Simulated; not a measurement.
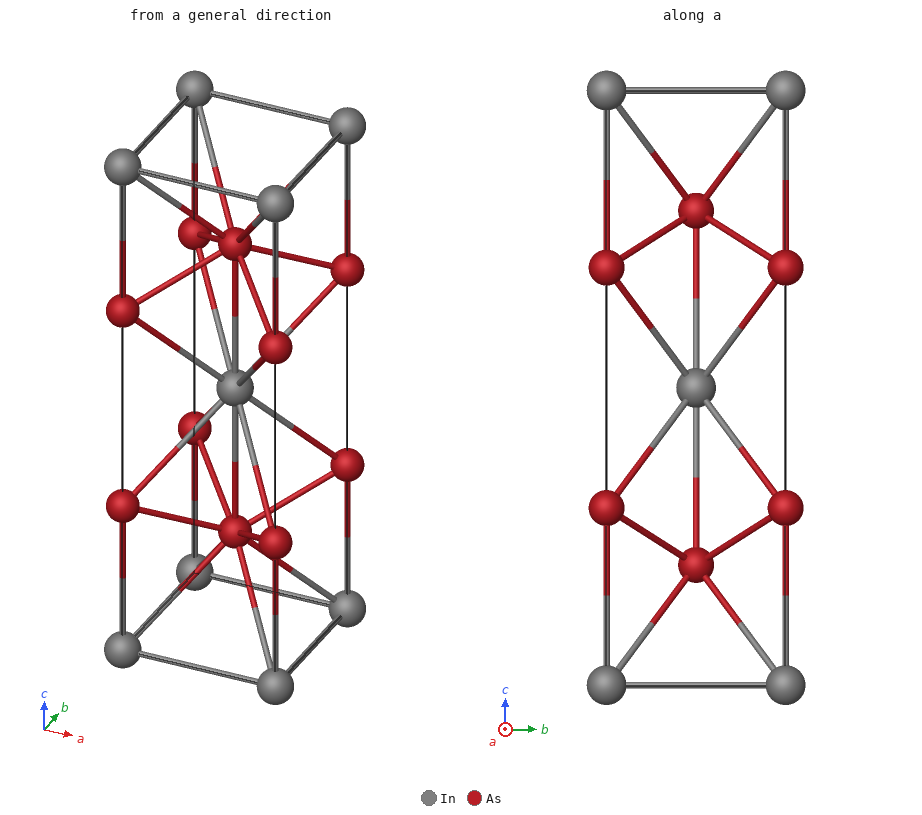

Ball-and-stick drawing of the structure, looking from a general direction and along the a axis. The lines enclose the conventional unit cell; boundary atoms appear with their images.

Cell parameters: a = 3.490 Å, b = 3.490 Å, c = 11.592 Å, α = 90.00°, β = 90.00°, γ = 90.00°.

Pairs joined by sticks: As–As up to 2.76 Å, As–In up to 3.91 Å, In–In up to 3.91 Å (cut-off distances).

Question: Formula?

Answer: InAs$_{2}$. The cell holds 2 In, 4 As, counting shared atoms by their share.

Question: Give the crystal system and centring.

Answer: Body-centred tetragonal.

Question: Name the space group.

Answer: I4/mmm (No. 139), with In on 2a and As on 4e.

Provenance: a textbook structure type filled with these elements (whether it is the usual form wasn't checked). Earlier steps of the study may have refined or changed the cell and positions. It was set up as input for a calculation with the program.

Run time: the PBE cell relaxation behind this (3 atoms in its input) was stopped at its time limit after 3.8 min of wall time on one thread of Intel Xeon Platinum 8259CL (Skylake/Cascade Lake), with a peak memory of 0.95 GiB. The host was shared with other jobs. The program was a development build.
